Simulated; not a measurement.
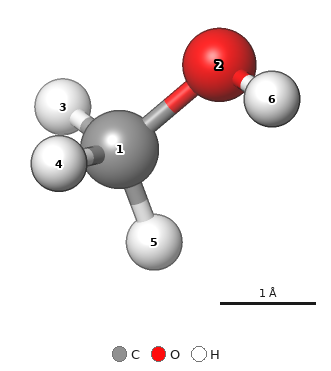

The structure (ball-and-stick view, seen at a tilt; atoms are numbered from 1 in the order of the input).

# CH$_{4}$O: single-point calculation

- system: CH$_{4}$O
- method: RPA (PBE)/pcseg-1, RKS

Input:
```yaml
crystal:
  periodic: [false, false, false]
  atoms:
    - {symbol: C, position_ang: [-0.796030, 0.515580, 0.045190]}
    - {symbol: O, position_ang: [-0.922690, 1.008480, 1.352430]}
    - {symbol: H, position_ang: [-1.554540, -0.257130, -0.069860]}
    - {symbol: H, position_ang: [0.194470, 0.068890, -0.125050]}
    - {symbol: H, position_ang: [-0.965140, 1.296110, -0.704760]}
    - {symbol: H, position_ang: [-0.263820, 1.695580, 1.498730]}
basis:
  gaussian:
    orbitals: pcseg-1.json
    ghost_atoms: [{symbol: N, position_ang: [4.193000, -3.887250, -1.237330]}, {symbol: P, position_ang: [3.141030, -3.480430, -2.162040]}]
hamiltonian:
  xc: {name: PBE}
correlation:
  method: rpa
  frozen_orbitals: {C: 1, H: 0, O: 1}
```

Command:
```bash
dft run input.yaml --threads 1 --pin off --max-ram 2610MiB --events-out events.jsonl --progress --plain --runs-dir runs
```

What the program printed:
```
Functional definition: PBE
  name "PBE"
  parameter kappa = 0.804
  parameter beta = 0.06672455060314922
  exchange = pbe_x(kappa = kappa, mu = beta*pi^2/3)
  correlation = pbe_c(beta = beta)
680 factors; integrals over basis functions are off by at most 1.2e-3 eV
mean field evaluation 1: about -3138.1872 eV, gradient 5.4e1 eV
mean field evaluation 2: about -3138.1830 eV, gradient 5.4e1 eV
mean field evaluation 4: about -3144.2519 eV, gradient 9.7e0 eV
mean field evaluation 8: about -3144.4285 eV, gradient 5.2e-1 eV
mean field evaluation 16: about -3144.4290 eV, gradient 2.5e-6 eV
mean field -3144.42901380 eV, -115.5556348864 hartree, gradient 2.5e-6 eV, S^2 0.000000; 0 other end points of the search recorded, 0 dependent functions left out
2 core orbitals not correlated: weight in the atoms' cores, before any rotation towards them, 1.000 or more for the frozen orbitals, at most 0.000 for the correlated occupied ones
reference -3129.28221097 eV, -114.9990001495 hartree; 7, 7 occupied and 71, 71 virtual orbitals, 680 factors
Total energy: -3143.94670262 eV, -115.5379102777 hartree
```

Summary:

| quantity | value |
| --- | --- |
| outcome | converged |
| total energy | −115.537910 hartree |
| SCF energy | −115.555636 hartree |
| correlation energy | −0.538910 hartree |
| basis functions | 80 |
| SCF solution under orbital rotations | stable |
| hardware | 1 thread of Intel Xeon @ 2.50GHz (Skylake/Cascade Lake), 189 GiB of memory available, shared host |
| wall time | 3.6 s |
| peak memory | 0.14 GiB |
